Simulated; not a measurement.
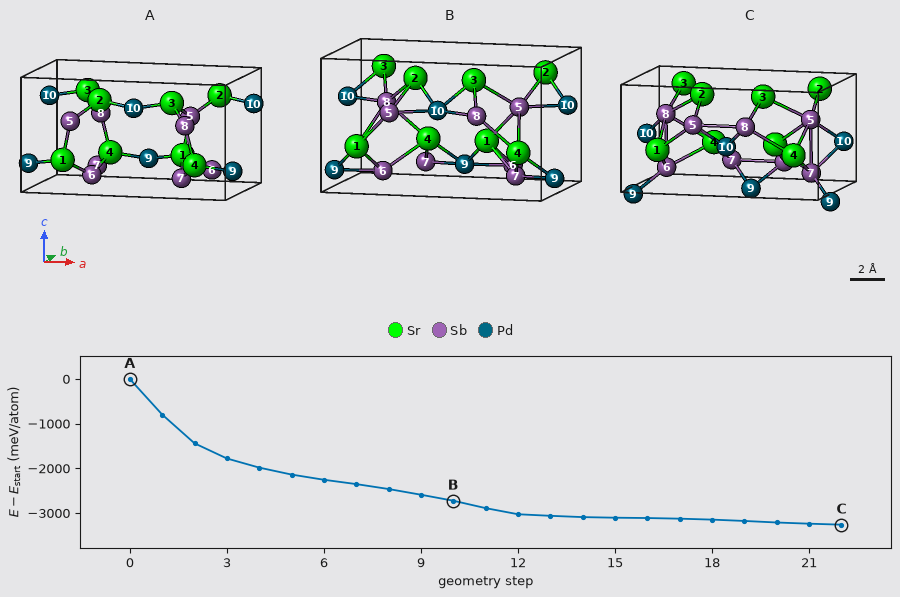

Frames of a relaxation of crystalline Sr$_{2}$Sb$_{2}$Pd (built on the Si2N2O-36 type type), marked on the history of the run. The picture is a ball-and-stick view of the conventional cell (2 times the calculation's cell), seen slightly off an axis. Lengths and directions refer to the drawn axes.

All numbers below come from an electronic-structure code, DFT, PBEsol, plane waves, PAW. Set-up: plane-wave cutoff 420 eV; k-point mesh 4 × 4 × 4; occupations fermi dirac; smearing width 0.03 eV; no spin polarisation; cell and atoms relaxed; force threshold 0.01 eV/Å; at most 120 steps.

Question: Describe the path.

Answer: The run was cut off at its time limit before the relaxation converged, so the last structure is only a point on the way. The largest moves relative to the cell, 2.12 Å, are those of Sb5, Sb6, Sb7, Sb8, Pd9 and Pd10. Sb7 goes roughly along [1 1 0]. By element the largest moves are Sb 2.12 Å, Pd 2.11 Å, Sr 0.74 Å. Cell: a 12.622 → 12.177 Å (−3.5 %), b 7.815 → 8.283 Å (+6.0 %), c 6.898 → 6.453 Å (−6.5 %). Volume −4.3 %. Among the contacts that change: Sb5–Sb8 7.087 → 3.233 Å, Sb5–Pd9 6.369 → 2.771 Å, Sr1–Pd9 2.307 → 3.724 Å, Sr1–Sb8 4.585 → 3.311 Å. New near contacts form, among them: Sb5–Pd10 (3.85 → 2.66 Å), Sb5–Pd9 (6.37 → 2.77 Å), Sb5–Sb8 (7.09 → 3.23 Å), Sb6–Pd10 (6.37 → 2.77 Å). Near contacts open, among them: Sr1–Pd9 (2.31 → 3.72 Å), Sr2–Pd10 (2.31 → 3.72 Å), Sr3–Pd10 (2.31 → 3.72 Å), Sr4–Pd9 (2.31 → 3.72 Å). Bond angles that change, for instance: Sb6–Sr2–Sb8 107.7° → 58.2°, Sr2–Sb6–Sr4 116.9° → 77.1°, Sr1–Sb6–Sr2 118.8° → 79.1°. The space group stays Cmc2_1 (No. 36). Over 22 geometry steps the energy falls by 3257 meV per atom. The largest force component goes from 2.8 to 0.2 eV/Å. The pressure goes from 30.61 to −0.68 GPa. From step 0 to 10: Pd atoms move most (1.38 Å), volume +39.9 %, energy −2722 meV per atom. From step 10 to 22: Pd atoms move most (1.23 Å), volume −31.6 %, energy −536 meV per atom.

Run time: the PBEsol relaxation behind this (10 atoms in its input) was stopped at its time limit after 5.7 min of wall time on 4 threads of Arm Neoverse V1, with a peak memory of 1 GiB. Launch command: `dft run input.yaml --threads 4 --pin off --max-ram 4608MiB --backend cpu --events-out ev --progress --plain --runs-dir out`. The host was shared, so the time is rough. The program was a development build.
